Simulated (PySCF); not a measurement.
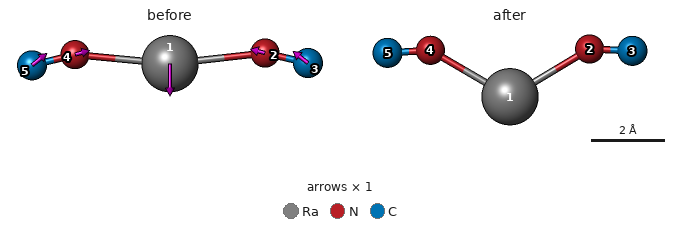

The structure of RaC2N2 before (left) and after (right) a relaxation, at one scale. The purple arrows give the displacements, at their true length.

Style: ball-and-stick. Shown face on.

The start is a saddle point found before, displaced along its imaginary mode.

All numbers below come from RKS PBE, Ra CRENBL with ECP78, N def2-SVP, C def2-SVP; non-relativistic Hamiltonian with scalar-relativistic core potentials; density fitting in PySCF. (symmetry kept (C2v))

Q: What changed between the two?

A: Over 11 geometry steps the energy falls by 32.8 kJ/mol. Largest force component: 3 eV/Å at the start, 0.0089 eV/Å at the end. The atom that moves furthest after the best rigid fit is Ra1 (0.93 Å). By element the largest moves are Ra 0.93 Å, C 0.55 Å, N 0.45 Å. Among the contacts that change: Ra1–N2 2.659 → 2.577 Å, N2–C3 1.229 → 1.194 Å. Bond angles that change, for instance: N2–Ra1–N4 168.1° → 118.4°, Ra1–N2–C3 160.4° → 146.3°.

Cost: the PySCF run behind this (5 atoms in its input) took 26 s of wall time on 2 threads of Arm Neoverse V1. The host was shared, so the time is rough.
